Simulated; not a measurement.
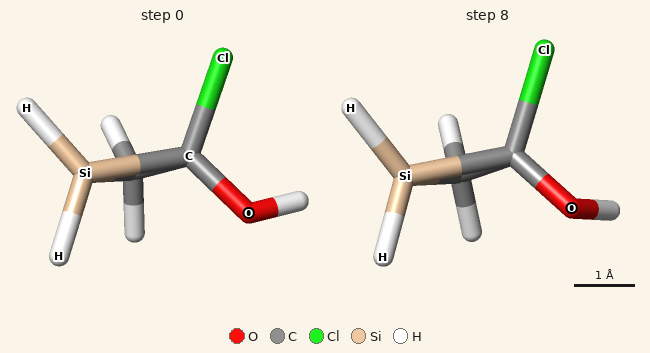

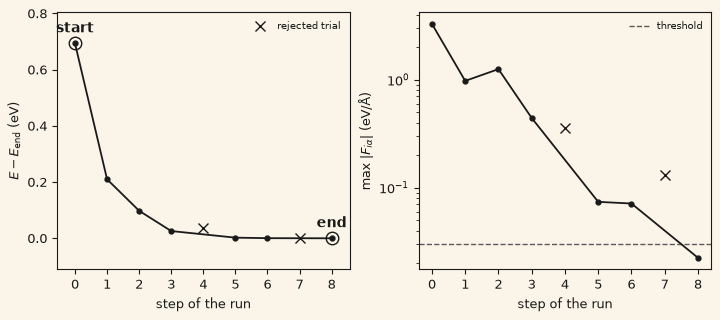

First and last geometry of a relaxation of C2H5ClOSi (coarse preliminary run), with the history of the run. A stick model, seen face on.

The start comes from a force field.

All numbers below come from RKS PBE-D4/def2-SVP. Set-up: force threshold 0.03 eV/Å; at most 200 steps.

What do the curves and the structures tell?

It converged. The largest move after the best rigid fit is that of an H atom, 0.35 Å. Largest moves by element: H 0.35 Å, O 0.20 Å, Cl 0.15 Å, Si 0.15 Å, C 0.09 Å. Among the contacts that change: C–Cl 1.730 → 1.834 Å, C–C 1.455 → 1.537 Å, H–O 0.924 → 0.982 Å, C–H 1.053 → 1.103 Å. Among the angles between lasting bonds that change: C–Si–H 105.0° → 119.0°, C–Si–H 108.3° → 117.5°, C–O–H 115.1° → 107.4°. Among other motions, torsion angles change about C–O by about 35°. Over 6 accepted moves (8 points after the start) the energy falls by 0.694 eV. The largest force component goes from 3.3 to 0.022 eV/Å. The line search rejected the trial steps at points 4, 7 of the run, counted from 0. The run took 12 s on 4 threads of Arm Neoverse V1, on a shared host.
